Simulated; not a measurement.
**LaGa₂: single-point calculation**

- system: LaGa₂ (P6/mmm, 3 atoms in the cell)
- method: DFT PBEsol, scalar-relativistic, plane waves, PAW, no spin polarisation

The structure was built on a prototype by a generator; it need not be a known phase. Figures and captions count atoms from 1; the log counts them from 0 in places.

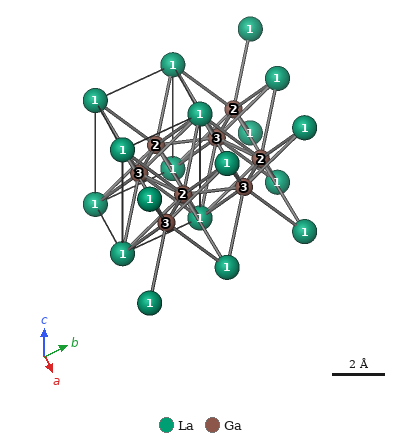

*The input geometry (ball-and-stick view of the cell of the calculation, repeated 2 × 2 × 1, seen at an oblique angle; atoms are numbered from 1 in the order of the input). An atom can appear more than once, as a periodic image.*

Near neighbours in the periodic cell (some may lie outside the picture): La has 12 Ga at 3.36 Å; Ga has 3 Ga at 2.45 Å and 6 La at 3.36 Å.

**Input file**
```yaml
crystal:
  lattice:
    - [4.2478406, 0.0, 0.0]
    - [-2.1239203, 3.67873787, 0.0]
    - [0.0, 0.0, 4.59940066]
  atoms:
    - { symbol: La, position: [0.0, 0.0, 0.0] }
    - { symbol: Ga, position: [0.3333333333, 0.6666666667, 0.5] }
    - { symbol: Ga, position: [0.6666666667, 0.3333333333, 0.5] }
basis:
  ecutwfc: 420
kpoints:
  mp_grid: { grid: [6, 6, 4] }
hamiltonian:
  xc: pbesol
scf:
  occupations: { method: gaussian, width: 0.1 }
output:
  forces: true
  stress: true
  eigenvalues: true
```

Machine: 8 threads of Intel Xeon @ 2.50GHz (Skylake/Cascade Lake), 32 GiB of memory available, shared host.

Launch command:
```bash
dft run input.yaml --threads 8 --pin off --max-ram 14336MiB --backend cpu --events-out ev --progress --plain --runs-dir out
```

**Log**
```
Engine: dft, x86_64-unknown-linux-gnu
Pseudopotentials: kind: paw
Pseudopotential: La, paw, valence charge 11, recommended cutoff 420 eV (normal), La.paw
Pseudopotential: Ga, paw, valence charge 13, recommended cutoff 420 eV (normal), Ga.paw
Functional definition: PBEsol
  exchange = pbesol_x
  correlation = pbesol_c
Crystal: 3 atoms, lattice volume = 71.873 Å³
Basis set: ecut = 420 eV, 1413 PW (Γ), exchange–correlation on 60×60×64 points (8 copies of the dense FFT grid, shifted against one another)
Bands: 23, of which v1, the nominal top of the filled ones, is band 19 counted from 1 (18 counted from 0)
Symmetry: 24 space group operations
Space group: P6/mmm (ITA 191), of the structure as read, at distance tolerance 4.2e-5 Å
k-points: 21 of 144
Non-local potential: La, projectors of the file, l = 0: 3, l = 1: 2, l = 2: 2, l = 3: 3
Non-local potential: Ga, projectors of the file, l = 0: 2, l = 1: 2, l = 2: 3, l = 3: 1
PAW form: soft (Blöchl's): semilocal exchange-correlation on the pseudo side does not see the compensation charge
PAW frozen core: La, regenerated for the run's functional, and the local potential with it (the file was generated under x = pbe(κ = 0.804, μ = 0.2195149727645171), c = pbe(β = 0.06672455060314922))
PAW frozen core: Ga, regenerated for the run's functional, and the local potential with it (the file was generated under x = pbe(κ = 0.804, μ = 0.2195149727645171), c = pbe(β = 0.06672455060314922))
PAW one-centre angular grid: La, 590 points (default); XC on 64 Gauss nodes
PAW one-centre angular grid: Ga, 590 points (default); XC on 64 Gauss nodes
Initial density: superposition of atomic densities (neutral atoms: chi_scale 0, normalization atom), corrected by the library's trained network
Initial wavefunctions: pseudopotential atomic-orbital guess
Functional: x = pbesol(κ = 0.804, μ = 0.12345679012345678), c = pbesol(β = 0.046)
SCF iter   1: F=—  HF=-13649.790280 eV  |F-HF|=—  |Δ(HF+E_count)|=         —  Δρ=3.11e-3  dr2=1.09e-2  ethr=1.77e-3  ⟨swp⟩=5.0  Hψ=1903  notcnv=0
preconditioner: auto → Kerker (q_TF=auto, 2.442 Å⁻¹)  [metal: Δε(μ)=0.040 eV  Ē_g=13.431 eV  σ=0.100 eV  W_gap=0.22  n_scr=20 (ndim 8)  ℏωp=25.9 eV  f_vac=0.000  D(μ)=2.72/eV (n_scr^D=20)]
SCF iter   2: F=—  HF=-13649.787697 eV  |F-HF|=—  |Δ(HF+E_count)|=   2.58e-3  Δρ=1.68e-3  dr2=5.22e-3  ethr=2.94e-5  ⟨swp⟩=2.5  Hψ=979  notcnv=0
SCF iter   3: F=—  HF=-13649.786549 eV  |F-HF|=—  |Δ(HF+E_count)|=   1.15e-3  Δρ=7.55e-4  dr2=5.21e-4  ethr=1.41e-5  ⟨swp⟩=3.0  Hψ=804  notcnv=0
SCF iter   4: F=—  HF=-13649.786148 eV  |F-HF|=—  |Δ(HF+E_count)|=   4.00e-4  Δρ=3.40e-4  dr2=9.63e-5  ethr=1.41e-6  ⟨swp⟩=2.0  Hψ=774  notcnv=0
SCF iter   5: F=—  HF=-13649.786135 eV  |F-HF|=—  |Δ(HF+E_count)|=   1.29e-5  Δρ=8.79e-5  dr2=9.14e-6  ethr=2.60e-7  ⟨swp⟩=2.0  Hψ=766  notcnv=0
SCF iter   6: F=—  HF=-13649.786133 eV  |F-HF|=—  |Δ(HF+E_count)|=   2.57e-6  Δρ=3.12e-5  dr2=7.06e-7  ethr=2.47e-8  ⟨swp⟩=3.0  Hψ=852  notcnv=0
SCF iter   7: F=-13649.786133 eV  HF=-13649.786133 eV  |F-HF|=2.19e-9  |Δ(HF+E_count)|=   1.51e-7  Δρ=4.02e-6  dr2=1.44e-8  ethr=2.70e-10  ⟨swp⟩=4.6  Hψ=2266  notcnv=0
SCF 1 converged in 7 iterations: F = -13649.786133 eV  dr2 = 1.44e-8
  greatest PAW one-centre occupation: 0.994 electrons in one spin orbital (limit 2), on the Ga atom at site 2 (counted from 0), in its partial waves of l = 2
SCF converged after 7 iterations
Free energy (F): -13649.786133 eV
Harris-Foulkes:  -13649.786133 eV  (|F-HF|=2.19e-9)
Internal energy: -13649.772418 eV  (E = F + TS)
E sigma→0 (E₀):  -13649.779276 eV
Entropy (-TS):   -0.013714 eV (-4.571 meV/atom)
Fermi energy:    10.116488 eV
--- Per-component energies (eV) ---
  E_band       = -97.137243
  E_kinetic    = 423.645659
  E_local      = -4451.947014  (includes V_loc(G=0)·N_el)
  E_nonlocal   = 943.466425
  E_hartree    = 2065.756260
  E_xc         = -276.682109
  E_vxc        = -265.012204  (∫ρ·V_xc dr)
  E_paw        = -9222.389028  (= ΣΔE_a)
  E_vpaw       = -878.799871  (= ΣTr[D̂ρ^β])
  E_aug_tail   = -0.000209  (compensation charges beyond the density's cutoff)
  E_ewald      = -3133.517868
  E_core_change = 1.895465  (= ΣΔE_core)
  E_smearing   = -0.013714  (= −TS)
  E_closure    = 0.000000  (closes the sum)
  Σ components = -13649.786133   (vs F -13649.786133, Δ=0.00e0)
--- Forces (eV/Å), atoms counted from 1 ---
  atom   1  La    -0.00000000     0.00000000     0.00000000
  atom   2  Ga    -0.00000000    -0.00000000    -0.00000000
  atom   3  Ga    -0.00000000     0.00000000     0.00000000
  max |Σ_I F_I| component: 7.40e-17 eV/Å
--- Stress (GPa, compression-positive) ---
       -0.987979       0.000000      -0.000000
        0.000000      -0.987979       0.000000
       -0.000000       0.000000      -4.229540
  P = ⅓ Tr σ = -2.0685 GPa (-20.685 kbar)
--- Band table (eV; the first three rows and the last of 21) ---
  k-point 0: bands = ["-22.2846", "-5.9956", "-5.7757", "-5.7757", "-4.2255", "-4.1533", "-4.1533", "-4.1115", "-4.1115", "-3.9515", "-3.9515", "-3.8598", "-3.8598", "-3.8117", "1.2072", "9.8476", "9.8476", "9.8788", "9.9221", "10.9680", "12.0831", "12.0831", "12.2481"]
  k-point 1: bands = ["-22.2813", "-6.1205", "-5.7690", "-5.7690", "-4.2174", "-4.1532", "-4.1532", "-4.1136", "-4.1136", "-3.9652", "-3.9652", "-3.8461", "-3.8461", "-3.8088", "1.6667", "7.9342", "10.1798", "10.1798", "11.2569", "11.3491", "11.8792", "11.8792", "12.1943"]
  k-point 2: bands = ["-22.2779", "-6.2380", "-5.7623", "-5.7623", "-4.2102", "-4.1530", "-4.1530", "-4.1156", "-4.1156", "-3.9764", "-3.9764", "-3.8348", "-3.8348", "-3.8059", "2.2186", "6.8158", "10.7176", "10.7176", "11.5134", "11.5134", "11.8291", "11.9674", "11.9674"]
  k-point 20: bands = ["-22.2456", "-6.0903", "-6.0341", "-6.0341", "-4.3904", "-4.2123", "-4.2123", "-4.1614", "-3.9617", "-3.9617", "-3.8383", "-3.8383", "-3.8142", "-3.6464", "4.0370", "4.0370", "8.2935", "9.7284", "9.7284", "12.0921", "12.2843", "12.2867", "12.2867"]
```

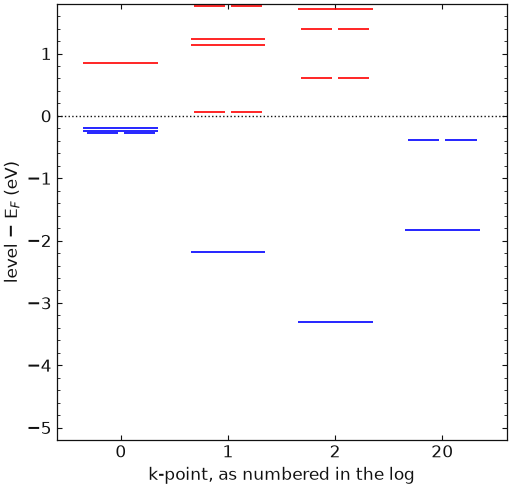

*Kohn–Sham levels near the Fermi level (dotted) at the few k-points that the log prints; levels within 0.02 eV of each other stand side by side.*

The system is metallic on the full mesh.

**Results in brief**

| quantity | value |
| --- | --- |
| outcome | converged |
| space group (tolerance 0.01 Å) | P6/mmm (191) |
| electrons treated | 37 |
| free energy | −13649.7861 eV |
| Fermi energy | 10.116 eV |
| gap on the k-point mesh | none (metallic) |
| pressure | −2.07 GPa |
| largest force (length of the vector) | under 0.001 eV/Å |
| wall time | 0.76 s (CPU time 3.3 s) |
| peak memory | 0.5 GiB |
